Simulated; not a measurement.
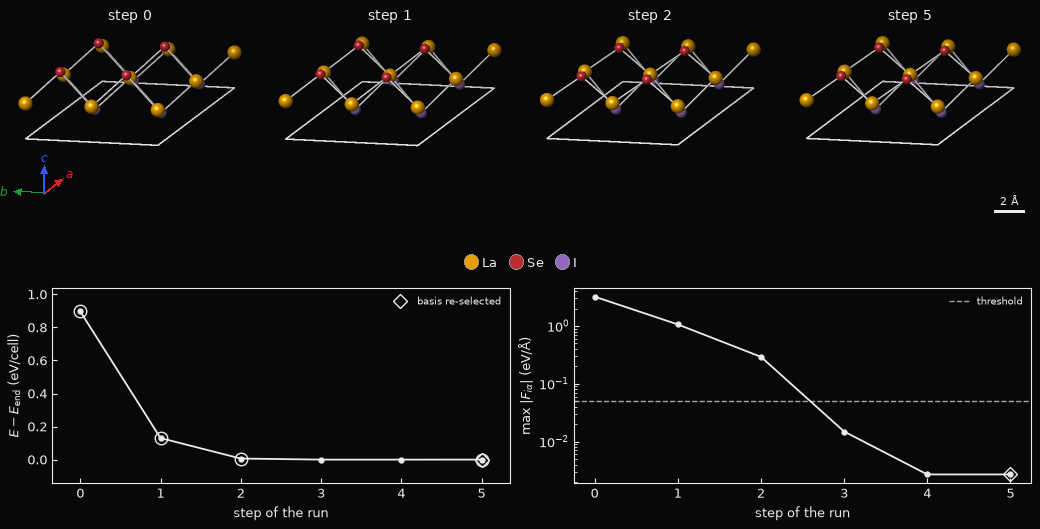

Frames of a relaxation of a slab of composition LaSeI (coarse preliminary run), marked on the history of the run. Style: ball-and-stick. Shown: the 2 × 2 repeat of the cell, outlined in the plane, without the vacuum, from a free direction.

Level of theory: DFT PBE+D3(BJ), scalar-relativistic, plane waves, PAW. Settings: plane-wave cutoff 420 eV; k-point mesh 6 × 6 × 1; occupations gaussian; smearing width 0.1 eV; no spin polarisation; cell and atoms relaxed; force threshold 0.05 eV/Å; at most 80 steps.

**Describe the path.**

Over 4 accepted moves (5 points after the start) the energy falls by 0.897 eV per cell of the calculation. The largest force component goes from 3.2 to 0.0027 eV/Å. At 1 point the geometry stayed and the basis and grid were re-selected for the new cell (energy shift of 0.1 meV per cell of the calculation at most each time). The atom that moves furthest relative to the cell and the layer's centre is the Se atom (0.32 Å along the normal (−c)). By element the largest moves are Se 0.32 Å, La 0.27 Å, I 0.04 Å. In the plane the drawn cell goes a 9.099 → 9.016 Å (−0.9 %), b 9.099 → 9.016 Å (−0.9 %). Among the contacts that change: La–Se 3.214 → 2.892 Å, I–La 3.214 → 3.334 Å. Among the angles between lasting bonds that change: Se–La–I 180.0° → 167.2°, La–Se–La 90.1° → 102.4°, Se–La–Se 90.1° → 102.4°. Cost: 35 s on 2 threads of Arm Neoverse V2, with other jobs on the host, peak memory 0.74 GiB. From step 0 to 1: the La atom moves most (0.19 Å), energy −0.766 eV per cell of the calculation. From step 1 to 2: the Se atom moves most (0.16 Å), energy −0.124 eV per cell of the calculation. From step 2 to 5: the La atom moves most (0.02 Å), energy −6.5 meV per cell of the calculation.

```
step  E − E(0), meV/atom  largest force component, eV/Å                      note
   0                0.00                         3.2102                          
   1             -255.47                         1.0615                          
   2             -296.77                         0.2919                          
   3             -298.96                         0.0149                          
   4             -298.97                         0.0027                          
   5             -298.93                         0.0027  same geometry, new basis
```
